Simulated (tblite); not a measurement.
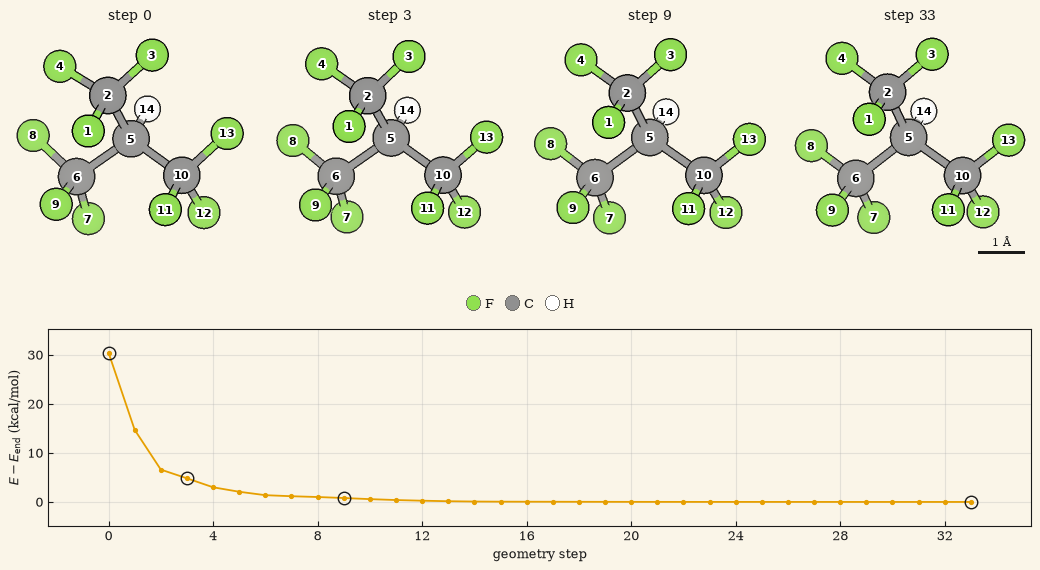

Frames of a relaxation of C$_{4}$HF$_{9}$, marked on the history of the run. The picture is a ball-and-stick view, seen at a tilt.

Theory: GFN2-xTB geometry optimisation, gas phase (tblite 0.8.0). 

What happens along the run?

After 33 geometry steps the energy has fallen by 30.5 kcal/mol. The atom that moves furthest after the best rigid fit is F1 (0.29 Å). Largest moves by element: F 0.29 Å, H 0.10 Å, C 0.09 Å. Among the contacts that change: C10–F13 1.402 → 1.332 Å, C10–F12 1.385 → 1.332 Å, C2–F3 1.382 → 1.332 Å, C5–C10 1.501 → 1.543 Å. Bond angles that change, for instance: C2–C5–C6 104.7° → 110.8°, F1–C2–C5 106.6° → 112.7°, F4–C2–C5 105.2° → 110.9°. Cost: 0.22 s on 1 thread of Arm Neoverse V1, with other jobs on the host. From step 0 to 3: F atoms move most (0.12 Å), energy −25.6 kcal/mol. From step 3 to 9: F4 moves most (0.12 Å), energy −4.02 kcal/mol. From step 9 to 33: F7 moves most (0.10 Å), energy −0.80 kcal/mol.

```json
{"step": "0", "E − E(0), kcal/mol": "0.00"}
{"step": "1", "E − E(0), kcal/mol": "-15.75"}
{"step": "2", "E − E(0), kcal/mol": "-23.86"}
{"step": "3", "E − E(0), kcal/mol": "-25.64"}
{"step": "4", "E − E(0), kcal/mol": "-27.46"}
{"step": "5", "E − E(0), kcal/mol": "-28.38"}
{"step": "6", "E − E(0), kcal/mol": "-29.08"}
{"step": "7", "E − E(0), kcal/mol": "-29.29"}
{"step": "8", "E − E(0), kcal/mol": "-29.45"}
{"step": "9", "E − E(0), kcal/mol": "-29.65"}
{"step": "10", "E − E(0), kcal/mol": "-29.88"}
{"step": "11", "E − E(0), kcal/mol": "-30.07"}
{"step": "12", "E − E(0), kcal/mol": "-30.20"}
{"step": "14", "E − E(0), kcal/mol": "-30.38"}
{"step": "15", "E − E(0), kcal/mol": "-30.40"}
{"step": "16", "E − E(0), kcal/mol": "-30.41"}
{"step": "17", "E − E(0), kcal/mol": "-30.42"}
{"step": "18", "E − E(0), kcal/mol": "-30.43"}
{"step": "20", "E − E(0), kcal/mol": "-30.44"}
{"step": "21", "E − E(0), kcal/mol": "-30.44"}
{"step": "22", "E − E(0), kcal/mol": "-30.45"}
{"step": "23", "E − E(0), kcal/mol": "-30.45"}
{"step": "25", "E − E(0), kcal/mol": "-30.45"}
{"step": "26", "E − E(0), kcal/mol": "-30.45"}
{"step": "27", "E − E(0), kcal/mol": "-30.45"}
{"step": "28", "E − E(0), kcal/mol": "-30.45"}
{"step": "29", "E − E(0), kcal/mol": "-30.45"}
{"step": "31", "E − E(0), kcal/mol": "-30.46"}
{"step": "32", "E − E(0), kcal/mol": "-30.46"}
{"step": "33", "E − E(0), kcal/mol": "-30.46"}
```
